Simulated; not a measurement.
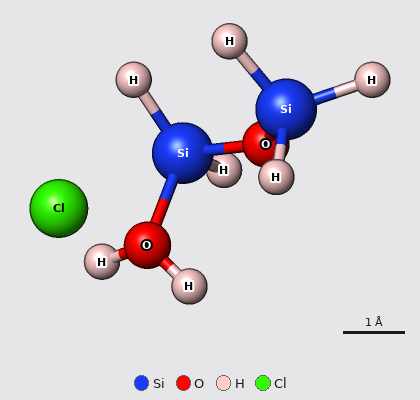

Fig. 1: The starting structure (ball-and-stick view, seen at a tilt).

Run report: Si$_{2}$H$_{7}$ClO$_{2}$, molecular dynamics (part 1 of 3)

- system: Si$_{2}$H$_{7}$ClO$_{2}$
- method: RKS revPBE-D4/def2-SVP

It belongs to a series of runs on one base structure; here: dynamics from the highest image of the converged band.

Input:
```yaml
crystal:
  periodic: [false, false, false]
  atoms:
    - { symbol: Si, position_ang: [-0.214085, -0.569269, 0.980608] }
    - { symbol: O, position_ang: [1.1676, -1.171185, -0.178706] }
    - { symbol: O, position_ang: [-0.96141, 0.262104, -0.309956] }
    - { symbol: Si, position_ang: [-0.715658, 1.688057, -1.160044] }
    - { symbol: H, position_ang: [0.254284, 0.523193, 1.877806] }
    - { symbol: H, position_ang: [-1.287274, -1.550376, 1.28821] }
    - { symbol: H, position_ang: [1.562035, -1.866888, 0.522834] }
    - { symbol: Cl, position_ang: [1.269964, -2.105072, 2.285175] }
    - { symbol: H, position_ang: [0.851386, -1.565425, -1.018653] }
    - { symbol: H, position_ang: [-0.090069, 2.740278, -0.280213] }
    - { symbol: H, position_ang: [0.20127, 1.436513, -2.331489] }
    - { symbol: H, position_ang: [-2.038043, 2.178168, -1.675472] }
basis:
  gaussian: { orbitals: def2-SVP }
hamiltonian:
  xc: revpbe
  dispersion: d4
md:
  timestep: 0.5
  n_steps: 200
  ensemble: nve
  temperature: 100.0
  initial_velocities: maxwell_boltzmann
  seed: 8604
```

Hardware: 2 threads of AMD EPYC (Zen 5), 16 GiB of memory available, shared host.

Launched with:
```bash
dft run input.yaml --threads 2 --pin off --max-ram 3072MiB --backend cpu --events-out ev --progress --plain --runs-dir out
```

Output:
```
Engine: dft, x86_64-unknown-linux-gnu
Functional definition: revPBE
  parameter kappa = 1.245
  parameter beta = 0.06672455060314922
  exchange = pbe_x(kappa = kappa, mu = beta*pi^2/3)
  correlation = pbe_c(beta = beta)
1279 factors; their error is unknown
mean field evaluation 1: about -32461.4029 eV, gradient 6.6e1 eV
mean field evaluation 2: about -32427.4130 eV, gradient 1.5e2 eV
mean field evaluation 4: about -32469.0102 eV, gradient 1.1e1 eV
mean field evaluation 8: about -32469.2403 eV, gradient 1.8e-1 eV
mean field evaluation 16: about -32469.1551 eV, gradient 7.0e-5 eV
mean field -32469.15512696 eV, -1193.2194425321 hartree, gradient 7.0e-5 eV, S^2 0.000000; 0 other end points of the search recorded, 0 dependent functions left out
the calculation of the forces begins
reference -32469.15517485 eV, -1193.2194442918 hartree; 34, 34 occupied and 83, 83 virtual orbitals, 1279 factors
md step     0: t =     0.00 fs  T =   100.0 K  F+E_penalty+E_count = -32469.97342075 eV  E_kin = 0.129260 eV  conserved = -32469.84416075 eV  (26 SCF iters)
these checks for a lower state are left out or cut short: starts, cluster_reference, orbital_swaps, neighbouring_geometries, increment
1279 factors; their error is unknown
mean field -32469.15337948 eV, -1193.2193783134 hartree, gradient 1.7e-5 eV, S^2 0.000000; 0 other end points of the search recorded, 0 dependent functions left out
the calculation of the forces begins
reference -32469.15342741 eV, -1193.2193800745 hartree; 34, 34 occupied and 83, 83 virtual orbitals, 1279 factors
md step     1: t =     0.50 fs  T =    98.7 K  F+E_penalty+E_count = -32469.97163904 eV  E_kin = 0.127527 eV  conserved = -32469.84411217 eV  (30 SCF iters, 3 dispersion substeps)
[... from here on the SCF iterations and repeated set-up lines of each step are left out, up to the last step ...]
md step     2: t =     1.00 fs  T =    94.6 K  F+E_penalty+E_count = -32469.96625032 eV  E_kin = 0.122227 eV  conserved = -32469.84402292 eV  (29 SCF iters, 3 dispersion substeps)
md step     3: t =     1.50 fs  T =    88.7 K  F+E_penalty+E_count = -32469.95858324 eV  E_kin = 0.114666 eV  conserved = -32469.84391756 eV  (29 SCF iters, 3 dispersion substeps)
md step     4: t =     2.00 fs  T =    82.3 K  F+E_penalty+E_count = -32469.95024462 eV  E_kin = 0.106424 eV  conserved = -32469.84382044 eV  (29 SCF iters, 3 dispersion substeps)
md step     5: t =     2.50 fs  T =    76.6 K  F+E_penalty+E_count = -32469.94273300 eV  E_kin = 0.098983 eV  conserved = -32469.84375041 eV  (31 SCF iters, 3 dispersion substeps)
md step     6: t =     3.00 fs  T =    72.3 K  F+E_penalty+E_count = -32469.93713668 eV  E_kin = 0.093419 eV  conserved = -32469.84371723 eV  (31 SCF iters, 3 dispersion substeps)
md step     7: t =     3.50 fs  T =    69.8 K  F+E_penalty+E_count = -32469.93397285 eV  E_kin = 0.090252 eV  conserved = -32469.84372092 eV  (31 SCF iters, 3 dispersion substeps)
md step     8: t =     4.00 fs  T =    69.2 K  F+E_penalty+E_count = -32469.93318746 eV  E_kin = 0.089436 eV  conserved = -32469.84375189 eV  (31 SCF iters, 3 dispersion substeps)
md step     9: t =     4.50 fs  T =    70.0 K  F+E_penalty+E_count = -32469.93430279 eV  E_kin = 0.090508 eV  conserved = -32469.84379505 eV  (31 SCF iters, 3 dispersion substeps)
md step    10: t =     5.00 fs  T =    71.8 K  F+E_penalty+E_count = -32469.93665246 eV  E_kin = 0.092817 eV  conserved = -32469.84383514 eV  (31 SCF iters, 3 dispersion substeps)
md step    11: t =     5.50 fs  T =    74.1 K  F+E_penalty+E_count = -32469.93961228 eV  E_kin = 0.095748 eV  conserved = -32469.84386388 eV  (31 SCF iters, 3 dispersion substeps)
md step    12: t =     6.00 fs  T =    76.5 K  F+E_penalty+E_count = -32469.94272599 eV  E_kin = 0.098843 eV  conserved = -32469.84388306 eV  (31 SCF iters, 3 dispersion substeps)
md step    13: t =     6.50 fs  T =    78.7 K  F+E_penalty+E_count = -32469.94567674 eV  E_kin = 0.101775 eV  conserved = -32469.84390205 eV  (32 SCF iters, 3 dispersion substeps)
md step    14: t =     7.00 fs  T =    80.6 K  F+E_penalty+E_count = -32469.94814639 eV  E_kin = 0.104217 eV  conserved = -32469.84392984 eV  (31 SCF iters, 3 dispersion substeps)
md step    15: t =     7.50 fs  T =    81.8 K  F+E_penalty+E_count = -32469.94968562 eV  E_kin = 0.105720 eV  conserved = -32469.84396601 eV  (32 SCF iters, 3 dispersion substeps)
md step    16: t =     8.00 fs  T =    81.8 K  F+E_penalty+E_count = -32469.94972518 eV  E_kin = 0.105725 eV  conserved = -32469.84399996 eV  (32 SCF iters, 3 dispersion substeps)
md step    17: t =     8.50 fs  T =    80.3 K  F+E_penalty+E_count = -32469.94775330 eV  E_kin = 0.103742 eV  conserved = -32469.84401130 eV  (29 SCF iters, 3 dispersion substeps)
md step    18: t =     9.00 fs  T =    77.1 K  F+E_penalty+E_count = -32469.94359098 eV  E_kin = 0.099601 eV  conserved = -32469.84398951 eV  (31 SCF iters, 3 dispersion substeps)
md step    19: t =     9.50 fs  T =    72.4 K  F+E_penalty+E_count = -32469.93758091 eV  E_kin = 0.093648 eV  conserved = -32469.84393326 eV  (31 SCF iters, 3 dispersion substeps)
md step    20: t =    10.00 fs  T =    67.1 K  F+E_penalty+E_count = -32469.93060528 eV  E_kin = 0.086751 eV  conserved = -32469.84385432 eV  (31 SCF iters, 3 dispersion substeps)
md step    21: t =    10.50 fs  T =    62.0 K  F+E_penalty+E_count = -32469.92390186 eV  E_kin = 0.080129 eV  conserved = -32469.84377266 eV  (32 SCF iters, 3 dispersion substeps)
md step    22: t =    11.00 fs  T =    58.1 K  F+E_penalty+E_count = -32469.91875209 eV  E_kin = 0.075043 eV  conserved = -32469.84370951 eV  (24 SCF iters, 3 dispersion substeps)
md step    23: t =    11.50 fs  T =    56.1 K  F+E_penalty+E_count = -32469.91614968 eV  E_kin = 0.072469 eV  conserved = -32469.84368051 eV  (23 SCF iters, 3 dispersion substeps)
md step    24: t =    12.00 fs  T =    56.4 K  F+E_penalty+E_count = -32469.91655267 eV  E_kin = 0.072861 eV  conserved = -32469.84369181 eV  (22 SCF iters, 3 dispersion substeps)
md step    25: t =    12.50 fs  T =    58.8 K  F+E_penalty+E_count = -32469.91978618 eV  E_kin = 0.076048 eV  conserved = -32469.84373838 eV  (23 SCF iters, 3 dispersion substeps)
md step    26: t =    13.00 fs  T =    62.9 K  F+E_penalty+E_count = -32469.92512167 eV  E_kin = 0.081316 eV  conserved = -32469.84380593 eV  (31 SCF iters, 3 dispersion substeps)
md step    27: t =    13.50 fs  T =    67.8 K  F+E_penalty+E_count = -32469.93150698 eV  E_kin = 0.087633 eV  conserved = -32469.84387391 eV  (31 SCF iters, 3 dispersion substeps)
md step    28: t =    14.00 fs  T =    72.7 K  F+E_penalty+E_count = -32469.93788069 eV  E_kin = 0.093957 eV  conserved = -32469.84392408 eV  (31 SCF iters, 3 dispersion substeps)
md step    29: t =    14.50 fs  T =    77.0 K  F+E_penalty+E_count = -32469.94345662 eV  E_kin = 0.099510 eV  conserved = -32469.84394649 eV  (31 SCF iters, 3 dispersion substeps)
md step    30: t =    15.00 fs  T =    80.4 K  F+E_penalty+E_count = -32469.94787303 eV  E_kin = 0.103929 eV  conserved = -32469.84394358 eV  (31 SCF iters, 3 dispersion substeps)
md step    31: t =    15.50 fs  T =    82.9 K  F+E_penalty+E_count = -32469.95114976 eV  E_kin = 0.107221 eV  conserved = -32469.84392913 eV  (31 SCF iters, 3 dispersion substeps)
md step    32: t =    16.00 fs  T =    84.8 K  F+E_penalty+E_count = -32469.95348980 eV  E_kin = 0.109573 eV  conserved = -32469.84391677 eV  (31 SCF iters, 3 dispersion substeps)
md step    33: t =    16.50 fs  T =    86.0 K  F+E_penalty+E_count = -32469.95506635 eV  E_kin = 0.111154 eV  conserved = -32469.84391281 eV  (31 SCF iters, 3 dispersion substeps)
md step    34: t =    17.00 fs  T =    86.7 K  F+E_penalty+E_count = -32469.95592836 eV  E_kin = 0.112017 eV  conserved = -32469.84391184 eV  (31 SCF iters, 3 dispersion substeps)
md step    35: t =    17.50 fs  T =    86.8 K  F+E_penalty+E_count = -32469.95607971 eV  E_kin = 0.112177 eV  conserved = -32469.84390225 eV  (30 SCF iters, 3 dispersion substeps)
md step    36: t =    18.00 fs  T =    86.5 K  F+E_penalty+E_count = -32469.95565467 eV  E_kin = 0.111779 eV  conserved = -32469.84387542 eV  (31 SCF iters, 3 dispersion substeps)
md step    37: t =    18.50 fs  T =    86.0 K  F+E_penalty+E_count = -32469.95505088 eV  E_kin = 0.111219 eV  conserved = -32469.84383219 eV  (28 SCF iters, 3 dispersion substeps)
md step    38: t =    19.00 fs  T =    86.0 K  F+E_penalty+E_count = -32469.95491834 eV  E_kin = 0.111135 eV  conserved = -32469.84378345 eV  (30 SCF iters, 3 dispersion substeps)
md step    39: t =    19.50 fs  T =    86.8 K  F+E_penalty+E_count = -32469.95599608 eV  E_kin = 0.112252 eV  conserved = -32469.84374445 eV  (30 SCF iters, 3 dispersion substeps)
md step    40: t =    20.00 fs  T =    89.1 K  F+E_penalty+E_count = -32469.95887422 eV  E_kin = 0.115145 eV  conserved = -32469.84372933 eV  (30 SCF iters, 3 dispersion substeps)
md step    41: t =    20.50 fs  T =    92.9 K  F+E_penalty+E_count = -32469.96377852 eV  E_kin = 0.120034 eV  conserved = -32469.84374441 eV  (30 SCF iters, 3 dispersion substeps)
md step    42: t =    21.00 fs  T =    98.0 K  F+E_penalty+E_count = -32469.97046423 eV  E_kin = 0.126677 eV  conserved = -32469.84378731 eV  (30 SCF iters, 3 dispersion substeps)
md step    43: t =    21.50 fs  T =   104.0 K  F+E_penalty+E_count = -32469.97825216 eV  E_kin = 0.134405 eV  conserved = -32469.84384700 eV  (30 SCF iters, 3 dispersion substeps)
md step    44: t =    22.00 fs  T =   110.1 K  F+E_penalty+E_count = -32469.98620363 eV  E_kin = 0.142297 eV  conserved = -32469.84390644 eV  (29 SCF iters, 3 dispersion substeps)
md step    45: t =    22.50 fs  T =   115.6 K  F+E_penalty+E_count = -32469.99339020 eV  E_kin = 0.149443 eV  conserved = -32469.84394738 eV  (29 SCF iters, 3 dispersion substeps)
md step    46: t =    23.00 fs  T =   120.1 K  F+E_penalty+E_count = -32469.99918198 eV  E_kin = 0.155224 eV  conserved = -32469.84395751 eV  (29 SCF iters, 3 dispersion substeps)
md step    47: t =    23.50 fs  T =   123.4 K  F+E_penalty+E_count = -32470.00344975 eV  E_kin = 0.159517 eV  conserved = -32469.84393292 eV  (30 SCF iters, 3 dispersion substeps)
md step    48: t =    24.00 fs  T =   125.9 K  F+E_penalty+E_count = -32470.00659975 eV  E_kin = 0.162713 eV  conserved = -32469.84388627 eV  (30 SCF iters, 3 dispersion substeps)
md step    49: t =    24.50 fs  T =   128.1 K  F+E_penalty+E_count = -32470.00938357 eV  E_kin = 0.165544 eV  conserved = -32469.84383985 eV  (30 SCF iters, 3 dispersion substeps)
md step    50: t =    25.00 fs  T =   130.5 K  F+E_penalty+E_count = -32470.01255676 eV  E_kin = 0.168741 eV  conserved = -32469.84381598 eV  (30 SCF iters, 3 dispersion substeps)
md step    51: t =    25.50 fs  T =   133.6 K  F+E_penalty+E_count = -32470.01653886 eV  E_kin = 0.172713 eV  conserved = -32469.84382540 eV  (30 SCF iters, 3 dispersion substeps)
md step    52: t =    26.00 fs  T =   137.2 K  F+E_penalty+E_count = -32470.02124931 eV  E_kin = 0.177387 eV  conserved = -32469.84386210 eV  (29 SCF iters, 3 dispersion substeps)
md step    53: t =    26.50 fs  T =   141.0 K  F+E_penalty+E_count = -32470.02619778 eV  E_kin = 0.182290 eV  conserved = -32469.84390738 eV  (29 SCF iters, 3 dispersion substeps)
md step    54: t =    27.00 fs  T =   144.5 K  F+E_penalty+E_count = -32470.03076388 eV  E_kin = 0.186823 eV  conserved = -32469.84394135 eV  (30 SCF iters, 3 dispersion substeps)
md step    55: t =    27.50 fs  T =   147.4 K  F+E_penalty+E_count = -32470.03450391 eV  E_kin = 0.190552 eV  conserved = -32469.84395175 eV  (29 SCF iters, 3 dispersion substeps)
md step    56: t =    28.00 fs  T =   149.6 K  F+E_penalty+E_count = -32470.03734109 eV  E_kin = 0.193404 eV  conserved = -32469.84393742 eV  (27 SCF iters, 3 dispersion substeps)
md step    57: t =    28.50 fs  T =   151.4 K  F+E_penalty+E_count = -32470.03958140 eV  E_kin = 0.195675 eV  conserved = -32469.84390635 eV  (29 SCF iters, 3 dispersion substeps)
md step    58: t =    29.00 fs  T =   153.1 K  F+E_penalty+E_count = -32470.04178453 eV  E_kin = 0.197913 eV  conserved = -32469.84387114 eV  (30 SCF iters, 3 dispersion substeps)
md step    59: t =    29.50 fs  T =   155.3 K  F+E_penalty+E_count = -32470.04456265 eV  E_kin = 0.200719 eV  conserved = -32469.84384401 eV  (30 SCF iters, 3 dispersion substeps)
md step    60: t =    30.00 fs  T =   158.2 K  F+E_penalty+E_count = -32470.04838352 eV  E_kin = 0.204550 eV  conserved = -32469.84383346 eV  (31 SCF iters, 3 dispersion substeps)
md step    61: t =    30.50 fs  T =   162.2 K  F+E_penalty+E_count = -32470.05343694 eV  E_kin = 0.209596 eV  conserved = -32469.84384118 eV  (31 SCF iters, 3 dispersion substeps)
md step    62: t =    31.00 fs  T =   166.9 K  F+E_penalty+E_count = -32470.05960944 eV  E_kin = 0.215746 eV  conserved = -32469.84386304 eV  (31 SCF iters, 3 dispersion substeps)
md step    63: t =    31.50 fs  T =   172.3 K  F+E_penalty+E_count = -32470.06657299 eV  E_kin = 0.222686 eV  conserved = -32469.84388672 eV  (31 SCF iters, 3 dispersion substeps)
md step    64: t =    32.00 fs  T =   178.0 K  F+E_penalty+E_count = -32470.07397090 eV  E_kin = 0.230071 eV  conserved = -32469.84389941 eV  (29 SCF iters, 3 dispersion substeps)
md step    65: t =    32.50 fs  T =   183.9 K  F+E_penalty+E_count = -32470.08161018 eV  E_kin = 0.237715 eV  conserved = -32469.84389536 eV  (29 SCF iters, 3 dispersion substeps)
md step    66: t =    33.00 fs  T =   190.1 K  F+E_penalty+E_count = -32470.08954997 eV  E_kin = 0.245670 eV  conserved = -32469.84387963 eV  (29 SCF iters, 3 dispersion substeps)
md step    67: t =    33.50 fs  T =   196.6 K  F+E_penalty+E_count = -32470.09801692 eV  E_kin = 0.254149 eV  conserved = -32469.84386806 eV  (29 SCF iters, 3 dispersion substeps)
md step    68: t =    34.00 fs  T =   203.7 K  F+E_penalty+E_count = -32470.10717026 eV  E_kin = 0.263295 eV  conserved = -32469.84387508 eV  (29 SCF iters, 3 dispersion substeps)
md step    69: t =    34.50 fs  T =   211.2 K  F+E_penalty+E_count = -32470.11686810 eV  E_kin = 0.272962 eV  conserved = -32469.84390629 eV  (30 SCF iters, 3 dispersion substeps)
md step    70: t =    35.00 fs  T =   218.7 K  F+E_penalty+E_count = -32470.12658906 eV  E_kin = 0.282636 eV  conserved = -32469.84395330 eV  (29 SCF iters, 3 dispersion substeps)
md step    71: t =    35.50 fs  T =   225.6 K  F+E_penalty+E_count = -32470.13557965 eV  E_kin = 0.291584 eV  conserved = -32469.84399608 eV  (30 SCF iters, 3 dispersion substeps)
md step    72: t =    36.00 fs  T =   231.4 K  F+E_penalty+E_count = -32470.14315670 eV  E_kin = 0.299141 eV  conserved = -32469.84401593 eV  (30 SCF iters, 3 dispersion substeps)
md step    73: t =    36.50 fs  T =   236.0 K  F+E_penalty+E_count = -32470.14899500 eV  E_kin = 0.304991 eV  conserved = -32469.84400415 eV  (29 SCF iters, 3 dispersion substeps)
md step    74: t =    37.00 fs  T =   239.3 K  F+E_penalty+E_count = -32470.15326655 eV  E_kin = 0.309303 eV  conserved = -32469.84396397 eV  (29 SCF iters, 3 dispersion substeps)
md step    75: t =    37.50 fs  T =   241.9 K  F+E_penalty+E_count = -32470.15659226 eV  E_kin = 0.312685 eV  conserved = -32469.84390760 eV  (28 SCF iters, 3 dispersion substeps)
md step    76: t =    38.00 fs  T =   244.5 K  F+E_penalty+E_count = -32470.15985204 eV  E_kin = 0.316002 eV  conserved = -32469.84384973 eV  (29 SCF iters, 3 dispersion substeps)
md step    77: t =    38.50 fs  T =   247.7 K  F+E_penalty+E_count = -32470.16394498 eV  E_kin = 0.320140 eV  conserved = -32469.84380484 eV  (28 SCF iters, 3 dispersion substeps)
md step    78: t =    39.00 fs  T =   252.0 K  F+E_penalty+E_count = -32470.16957254 eV  E_kin = 0.325791 eV  conserved = -32469.84378127 eV  (29 SCF iters, 3 dispersion substeps)
md step    79: t =    39.50 fs  T =   257.9 K  F+E_penalty+E_count = -32470.17710730 eV  E_kin = 0.333328 eV  conserved = -32469.84377967 eV  (30 SCF iters, 3 dispersion substeps)
md step    80: t =    40.00 fs  T =   265.2 K  F+E_penalty+E_count = -32470.18657070 eV  E_kin = 0.342774 eV  conserved = -32469.84379635 eV  (31 SCF iters, 3 dispersion substeps)
md step    81: t =    40.50 fs  T =   273.8 K  F+E_penalty+E_count = -32470.19770340 eV  E_kin = 0.353879 eV  conserved = -32469.84382403 eV  (30 SCF iters, 3 dispersion substeps)
md step    82: t =    41.00 fs  T =   283.3 K  F+E_penalty+E_count = -32470.21009112 eV  E_kin = 0.366236 eV  conserved = -32469.84385473 eV  (30 SCF iters, 3 dispersion substeps)
md step    83: t =    41.50 fs  T =   293.5 K  F+E_penalty+E_count = -32470.22328039 eV  E_kin = 0.379393 eV  conserved = -32469.84388734 eV  (30 SCF iters, 3 dispersion substeps)
md step    84: t =    42.00 fs  T =   303.9 K  F+E_penalty+E_count = -32470.23680578 eV  E_kin = 0.392879 eV  conserved = -32469.84392684 eV  (31 SCF iters, 3 dispersion substeps)
md step    85: t =    42.50 fs  T =   314.2 K  F+E_penalty+E_count = -32470.25011870 eV  E_kin = 0.406139 eV  conserved = -32469.84398015 eV  (29 SCF iters, 3 dispersion substeps)
md step    86: t =    43.00 fs  T =   323.7 K  F+E_penalty+E_count = -32470.26248917 eV  E_kin = 0.418443 eV  conserved = -32469.84404628 eV  (29 SCF iters, 3 dispersion substeps)
```

Cost: the revPBE-D4/def2-SVP dynamics run behind this (12 atoms in its input) took 2.7 min of wall time on 2 threads of AMD EPYC 9R45 (Zen 5). The machine was shared, and the program was a development build.
